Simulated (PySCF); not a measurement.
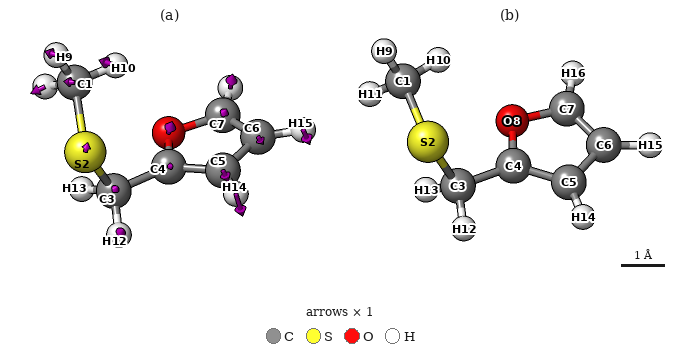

The structure of C₆H₈OS before (left) and after (right) a relaxation, at one scale. The purple arrows give the displacements, at their true length.

A ball-and-stick model, seen at a tilt.

The start comes from GFN2-xTB.

Method: PBE0-D3(BJ)/def2-SVP geometry optimisation, gas phase (PySCF 2.14.0, density-fitted response routines). 

Q: Summarise the run.

A: After 13 geometry steps the energy has fallen by 0.071 eV. Largest force component: 0.91 eV/Å at the start, 0.018 eV/Å at the end. H14 moves most after the best rigid fit: 0.69 Å. Largest moves by element: H 0.69 Å, O 0.45 Å, C 0.36 Å, S 0.26 Å. Among the contacts that change: C5–H14 1.070 → 1.088 Å, C1–H9 1.085 → 1.099 Å, C5–C6 1.415 → 1.430 Å, C1–H10 1.086 → 1.099 Å. Among the angles between lasting bonds that change: S2–C3–C4 111.9° → 115.0°, H12–C3–H13 110.4° → 107.7°, C4–C3–H12 111.4° → 109.1°. Among other motions, torsion angles change about C3–C4 by about 25°. The run took of the order of 2.5 core-minutes on a shared host.
